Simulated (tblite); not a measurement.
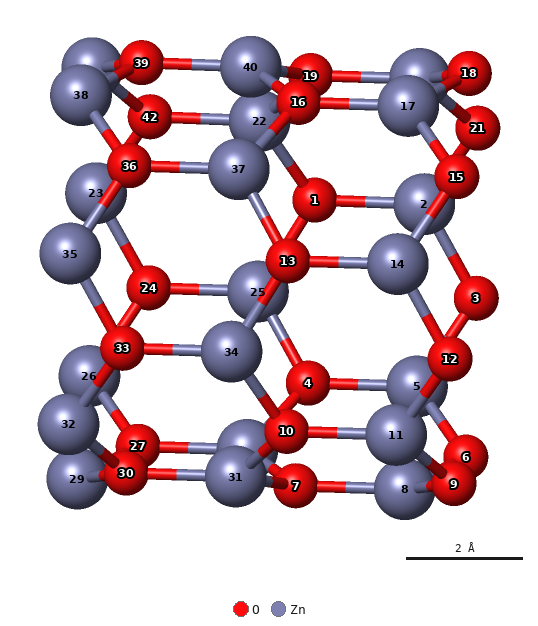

Figure 1. The structure as given in the input (ball-and-stick view, seen at an oblique angle; atoms are numbered from 1 in the order of the input). Sticks mark near contacts.

# Run report: Zn21O21, geometry relaxation

- system: Zn21O21 ((7,0) ZnO nanotube piece)
- method: GFN2-xTB geometry optimisation, gas phase (tblite 0.8.0)

### Input
```
{"job": {"kind": "relax", "xc": "GFN2-xTB", "basis": "xTB"}, "charge": 0, "multiplicity": 1}
O      3.313000     1.591300    -0.477300
Zn     3.304900     1.595700    -2.385400
O      2.294500     2.868400    -3.328900
O      0.816300     3.584100    -0.481900
Zn     0.816000     3.578500    -2.375100
O     -0.820300     3.579200    -3.332500
O     -2.289200     2.872400    -0.479000
Zn    -2.285900     2.873400    -2.377000
O     -3.305400     1.591000    -3.330300
O     -3.674500    -0.000800    -0.474100
Zn    -3.673800    -0.001200    -2.380600
O     -3.310600    -1.595100    -3.329900
O     -2.292700    -2.870000    -0.470700
Zn    -2.287100    -2.871300    -2.381200
O     -0.819200    -3.574600    -3.329700
O      0.815100    -3.579100    -0.469400
Zn     0.817400    -3.577800    -2.377600
O      2.288200    -2.874100    -3.330900
O      3.307500    -1.591300    -0.473200
Zn     3.310900    -1.592200    -2.375800
O      3.669400     0.003800    -3.328400
Zn     3.670800     0.001500     0.475500
Zn     3.311500     1.597700     3.336500
O      2.285100     2.866400     2.377000
Zn     2.289800     2.873300     0.476600
Zn     0.810900     3.578800     3.332400
O     -0.816300     3.582000     2.377800
Zn    -0.817600     3.580300     0.476900
Zn    -2.288700     2.871100     3.327900
O     -3.307000     1.593500     2.381900
Zn    -3.304500     1.593700     0.474600
Zn    -3.673600     0.001300     3.330100
O     -3.309100    -1.593000     2.376600
Zn    -3.306000    -1.594400     0.479400
Zn    -2.288100    -2.868900     3.326600
O     -0.816500    -3.577500     2.375600
Zn    -0.817800    -3.579600     0.471600
Zn     0.817900    -3.577200     3.327300
O      2.290400    -2.874600     2.378400
Zn     2.284500    -2.867300     0.476900
Zn     3.308000    -1.595400     3.333700
O      3.677600    -0.005600     2.382200
```

The first line tells a small driver script what to run in tblite; the rest is the geometry in Å.

Run on 8 CPU threads, shared host.

Launched with:
```bash
OMP_NUM_THREADS=8 python <driver script> task.json out
```

### Output
```
step      E/eV     max force
  0   -2650.57902    1.174
  1   -2651.01893    1.073
  2   -2652.91168    0.578
  3   -2653.00705    0.623
  4   -2653.35418    0.649
  5   -2653.75531    0.599
  6   -2654.10761    0.676
  7   -2654.29479    0.594
  8   -2654.54305    0.606
  9   -2654.87064    0.639
 10   -2655.13069    0.464
 11   -2655.30633    0.428
 12   -2655.42166    0.335
 13   -2655.50523    0.430
 14   -2655.64822    0.586
 15   -2655.98705    0.895
 16   -2656.22136    1.320
 17   -2656.76326    1.268
 18   -2657.30832    1.144
 19   -2658.87392    1.271
 20   -2659.68476    1.634
 21   -2660.21467    1.295
 22   -2660.43216    1.349
 23   -2660.90316    0.689
 24   -2661.09757    0.387
 25   -2661.20546    0.406
 26   -2661.27484    0.443
 27   -2661.33324    0.339
 28   -2661.37471    0.252
 29   -2661.41412    0.320
 30   -2661.45128    0.360
 31   -2661.48892    0.328
 32   -2661.51329    0.179
 33   -2661.52594    0.126
 34   -2661.53145    0.123
 35   -2661.53543    0.099
 36   -2661.54090    0.095
 37   -2661.54761    0.119
 38   -2661.55599    0.171
 39   -2661.56715    0.211
 40   -2661.58242    0.217
 41   -2661.60036    0.177
 42   -2661.61823    0.185
 43   -2661.63052    0.168
 44   -2661.63871    0.139
 45   -2661.64679    0.117
 46   -2661.65349    0.123
 47   -2661.66050    0.167
 48   -2661.66853    0.147
 49   -2661.67837    0.146
 50   -2661.69060    0.206
 51   -2661.70808    0.285
 52   -2661.73472    0.358
 53   -2661.76735    0.383
 54   -2661.78113    0.299
 55   -2661.80814    0.295
 56   -2661.82685    0.181
 57   -2661.84443    0.175
 58   -2661.86498    0.220
 59   -2661.88626    0.193
 60   -2661.90028    0.176
 61   -2661.90886    0.173
 62   -2661.91684    0.148
 63   -2661.92753    0.148
 64   -2661.93783    0.143
 65   -2661.94386    0.103
 66   -2661.94671    0.085
 67   -2661.94871    0.072
 68   -2661.94999    0.044
 69   -2661.95063    0.041
 70   -2661.95104    0.029
 71   -2661.95134    0.025
 72   -2661.95153    0.017
```

### Trajectory as extended XYZ (Å, eV, eV/Å), 2 of the 24 frames kept, from step=0 to step=72
```
42
Properties=species:S:1:pos:R:3:forces:R:3 step=0 energy=-2650.57902
O     3.3130    1.5913   -0.4773   -0.0260   0.0350   0.6440
Zn    3.3049    1.5957   -2.3854   -0.5270  -0.2840  -0.8130
O     2.2945    2.8684   -3.3289   -0.0610   0.0280   1.1410
O     0.8163    3.5841   -0.4819    0.0040  -0.0070   0.7020
Zn    0.8160    3.5785   -2.3751   -0.1320  -0.6060  -0.9390
O    -0.8203    3.5792   -3.3325    0.0360  -0.0110   1.1650
O    -2.2892    2.8724   -0.4790    0.0040   0.0030   0.6770
Zn   -2.2859    2.8734   -2.3770    0.3600  -0.5040  -0.9060
O    -3.3054    1.5910   -3.3303    0.0190   0.0050   1.1610
O    -3.6745   -0.0008   -0.4741    0.0100   0.0030   0.6410
Zn   -3.6738   -0.0012   -2.3806    0.6210  -0.0020  -0.8570
O    -3.3106   -1.5951   -3.3299    0.0180   0.0080   1.1520
O    -2.2927   -2.8700   -0.4707    0.0130  -0.0170   0.6010
Zn   -2.2871   -2.8713   -2.3812    0.3540   0.4970  -0.8390
O    -0.8192   -3.5746   -3.3297    0.0330   0.0010   1.1510
O     0.8151   -3.5791   -0.4694    0.0090  -0.0060   0.5970
Zn    0.8174   -3.5778   -2.3776   -0.1470   0.5980  -0.8730
O     2.2882   -2.8741   -3.3309    0.0080   0.0380   1.1730
O     3.3075   -1.5913   -0.4732   -0.0060  -0.0180   0.6370
Zn    3.3109   -1.5922   -2.3758   -0.5760   0.2600  -0.8970
O     3.6694    0.0038   -3.3284   -0.0110  -0.0320   1.1400
Zn    3.6708    0.0015    0.4755   -0.4770   0.0010  -0.6100
Zn    3.3115    1.5977    3.3365   -0.0400  -0.0590  -0.8880
O     2.2851    2.8664    2.3770   -0.0400  -0.0280   0.6010
Zn    2.2898    2.8733    0.4766   -0.3000  -0.4040  -0.6680
Zn    0.8109    3.5788    3.3324    0.0300  -0.0590  -0.8660
O    -0.8163    3.5820    2.3778   -0.0150  -0.0520   0.5740
Zn   -0.8176    3.5803    0.4769    0.1200  -0.4720  -0.6600
Zn   -2.2887    2.8711    3.3279    0.0350  -0.0310  -0.8600
O    -3.3070    1.5935    2.3819    0.0470  -0.0190   0.5570
Zn   -3.3045    1.5937    0.4746    0.4270  -0.2260  -0.6290
Zn   -3.6736    0.0013    3.3301    0.0480  -0.0150  -0.8640
O    -3.3091   -1.5930    2.3766    0.0470   0.0290   0.6100
Zn   -3.3060   -1.5944    0.4794    0.4210   0.2350  -0.6650
Zn   -2.2881   -2.8689    3.3266    0.0270   0.0400  -0.8670
O    -0.8165   -3.5775    2.3756    0.0180   0.0480   0.5880
Zn   -0.8178   -3.5796    0.4716    0.0920   0.4800  -0.6050
Zn    0.8179   -3.5772    3.3273   -0.0240   0.0410  -0.8700
O     2.2904   -2.8746    2.3784   -0.0240   0.0560   0.5920
Zn    2.2845   -2.8673    0.4769   -0.2820   0.3830  -0.6340
Zn    3.3080   -1.5954    3.3337   -0.0410   0.0250  -0.8830
O     3.6776   -0.0056    2.3822   -0.0720   0.0360   0.5880
42
Properties=species:S:1:pos:R:3:forces:R:3 step=72 energy=-2661.95153
O     3.2760    1.5798    0.0005   -0.0010  -0.0020  -0.0020
Zn    3.2940    1.5934   -1.9988    0.0030   0.0020   0.0020
O     2.5911    3.2594   -2.1115   -0.0030   0.0000   0.0010
O     0.7997    3.5125    0.0027   -0.0010   0.0020  -0.0080
Zn    0.8125    3.5782   -1.9932   -0.0010  -0.0020  -0.0090
O    -0.9264    4.0758   -2.1069    0.0040  -0.0010  -0.0010
O    -2.2530    2.8305    0.0002    0.0090   0.0060   0.0070
Zn   -2.2746    2.8699   -1.9966   -0.0080  -0.0020  -0.0040
O    -3.7331    1.8044   -2.1151    0.0010  -0.0100  -0.0040
O    -3.6519   -0.0020   -0.0004    0.0010  -0.0010  -0.0050
Zn   -3.6617   -0.0024   -1.9989   -0.0060   0.0140   0.0000
O    -3.7480   -1.8071   -2.1166    0.0110  -0.0010   0.0090
O    -2.2698   -2.8430    0.0008    0.0000   0.0010  -0.0150
Zn   -2.2847   -2.8676   -1.9982   -0.0130   0.0090   0.0000
O    -0.9225   -4.0532   -2.1138   -0.0030  -0.0090   0.0020
O     0.8052   -3.5169    0.0003   -0.0070   0.0030  -0.0050
Zn    0.8167   -3.5694   -1.9983    0.0100   0.0020  -0.0030
O     2.5980   -3.2629   -2.1119   -0.0040   0.0040   0.0030
O     3.2846   -1.5847    0.0004   -0.0010  -0.0080  -0.0070
Zn    3.3006   -1.5966   -1.9971    0.0060   0.0040   0.0000
O     4.1446    0.0007   -2.1167   -0.0020  -0.0070  -0.0010
Zn    4.1915   -0.0004   -0.0007    0.0040   0.0100   0.0060
Zn    3.2951    1.5930    2.0005   -0.0010   0.0060  -0.0070
O     2.5912    3.2589    2.1122    0.0000  -0.0010   0.0050
Zn    2.6151    3.2833    0.0001    0.0000   0.0000   0.0100
Zn    0.8116    3.5762    1.9987    0.0060  -0.0020  -0.0020
O    -0.9272    4.0734    2.1099   -0.0050  -0.0020   0.0030
Zn   -0.9344    4.1004    0.0013   -0.0010  -0.0050   0.0050
Zn   -2.2781    2.8696    1.9983    0.0050   0.0020   0.0000
O    -3.7344    1.8029    2.1165   -0.0040   0.0050  -0.0030
Zn   -3.7742    1.8201   -0.0004   -0.0060   0.0000   0.0000
Zn   -3.6637   -0.0010    1.9980   -0.0020   0.0010  -0.0040
O    -3.7456   -1.8049    2.1123   -0.0110  -0.0030   0.0130
Zn   -3.7878   -1.8243   -0.0017   -0.0010  -0.0010   0.0020
Zn   -2.2853   -2.8657    1.9980    0.0020  -0.0030  -0.0030
O    -0.9240   -4.0536    2.1124    0.0010  -0.0090   0.0040
Zn   -0.9325   -4.0889   -0.0001    0.0030   0.0010  -0.0010
Zn    0.8165   -3.5722    1.9980    0.0140   0.0070   0.0030
O     2.5986   -3.2631    2.1097   -0.0090  -0.0060   0.0040
Zn    2.6206   -3.2895   -0.0011    0.0020   0.0020   0.0040
Zn    3.3013   -1.5975    1.9971    0.0060   0.0070  -0.0020
O     4.1442    0.0004    2.1166    0.0030  -0.0110   0.0020
```

### Summary

- outcome: converged
- total energy: −2661.9515 eV
- HOMO: −13.87 eV
- LUMO: −11.94 eV
- dipole moment: 0.02 D
- wall time: 7.7 s (CPU time 12 s)
- peak memory: 0.16 GiB

The bonding changed during the run.

Hardware: 8 threads of Arm Neoverse V1. The machine was shared with other jobs.
